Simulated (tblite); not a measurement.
## Run report: CH7B2GeO, frequency calculation

- system: CH7B2GeO, multiplicity 2
- method: GFN2-xTB harmonic vibrations, gas phase (tblite 0.8.0)

It belongs to a series of runs on one base structure; here: H removed from Ge.

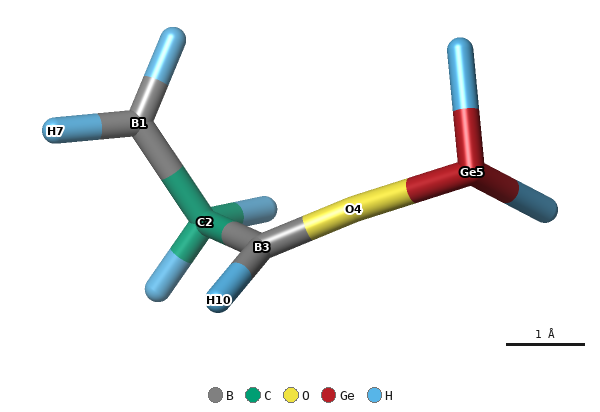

**Figure 1.** The structure (stick view, seen at a tilt; atoms are numbered from 1 in the order of the input). Sticks mark near contacts. Bond lengths as drawn: B–C 1.56 to 1.62 Å, B–H 1.17 to 1.18 Å, B–O 1.30 Å, C–H 1.09 Å, Ge–H 1.60 Å and Ge–O 1.77 Å.

## Input
```
{"job": {"kind": "ir", "xc": "GFN2-xTB", "basis": "xTB"}, "charge": 0, "multiplicity": 2}
B     -1.578872     1.048667     0.726019
C     -1.250941     0.204701    -0.540686
B     -0.233523    -0.938276    -0.023010
O      1.050213    -0.725120    -0.086030
Ge     2.808361    -0.868354     0.107570
H     -0.946378     1.999054     0.982640
H     -2.435558     0.713422     1.450249
H     -0.753957     0.779715    -1.318874
H     -2.121634    -0.296084    -0.958050
H     -0.682895    -1.943422     0.404744
H      3.001708     0.561195     0.796018
H      3.144675    -0.536183    -1.419252
```

The first line tells a small driver script what to run in tblite; the rest is the geometry in Å.

Run on 1 CPU thread, shared host.

Run as:
```bash
OMP_NUM_THREADS=1 python <driver script> task.json out
```

## Log
```
mode    cm-1     km/mol
  1      44.5      0.20
  2      92.3      1.84
  3     105.6      5.87
  4     143.1      0.04
  5     201.0      1.43
  6     230.2      1.95
  7     301.8     14.43
  8     473.2     18.88
  9     582.1     26.00
 10     591.8     36.47
 11     707.4      6.19
 12     721.4     24.98
 13     751.5    299.80
 14     799.7     29.42
 15     856.4    102.52
 16     933.8     61.96
 17     999.4     54.19
 18    1046.3     77.64
 19    1069.7     11.54
 20    1087.9     71.75
 21    1205.1    129.05
 22    1279.0    339.00
 23    1337.3      9.83
 24    1470.4      7.83
 25    1485.1    812.68
 26    2504.0    151.38
 27    2627.9    139.40
 28    2658.2    139.67
 29    3006.0     21.79
 30    3014.2     41.06
```

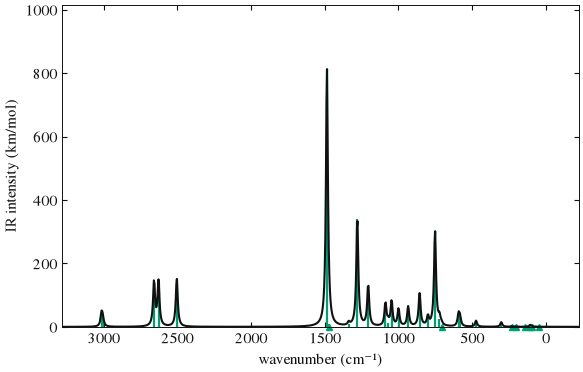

**Figure 2.** Harmonic infrared spectrum, unscaled: sticks (degenerate modes added up, dark ones marked on the axis) with a Lorentzian envelope of 16 cm⁻¹ full width, scaled to the tallest stick. 30 modes from 44 to 3014 cm⁻¹, none imaginary. The strongest line is at 1485 cm⁻¹ (813 km/mol).

## Key numbers

```tsv
quantity	value
outcome	converged
total energy	−386.0037 eV
zero-point energy	46.2130 kcal/mol
peak memory	0.18 GiB
```

Timing: the GFN2-xTB harmonic vibrations run behind this (12 atoms in its input) took 0.28 s (wall time) on one thread of AMD EPYC 7B13. The machine was shared with other jobs.
